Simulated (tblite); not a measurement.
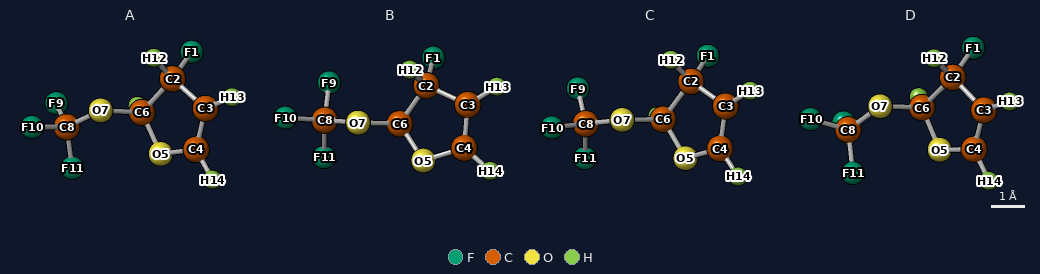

4 geometries from one relaxation of C5H4F4O2, in shuffled order. The picture is a ball-and-stick view, seen at a tilt.

The calculation used GFN2-xTB geometry optimisation, gas phase in tblite 0.8.0. 

> Put them in the order of the run, from the start to the converged end.

B, C, A, D. They are steps 0, 37, 81, 111, at +16.9 kcal/mol, +1.42 kcal/mol, +0.43 kcal/mol relative to the last. After 111 geometry steps the energy has fallen by 16.9 kcal/mol. An F atom moves most after the best rigid fit: 1.28 Å. By element the largest moves are F 1.28 Å, H 0.83 Å, O 0.75 Å, C 0.57 Å. Near-neighbour distances that change, for instance: C–F 1.400 → 1.341 Å, C–O 1.384 → 1.330 Å, C–C 1.451 → 1.500 Å, C–F 1.374 → 1.327 Å. Bond angles that change, for instance: O–C–H 124.2° → 114.6°, F–C–H 113.5° → 106.7°, C–C–H 124.2° → 130.9°. Groups turn about C–O by about 60°. Cost: 0.65 s on 1 thread of Arm Neoverse V2 (shared host).
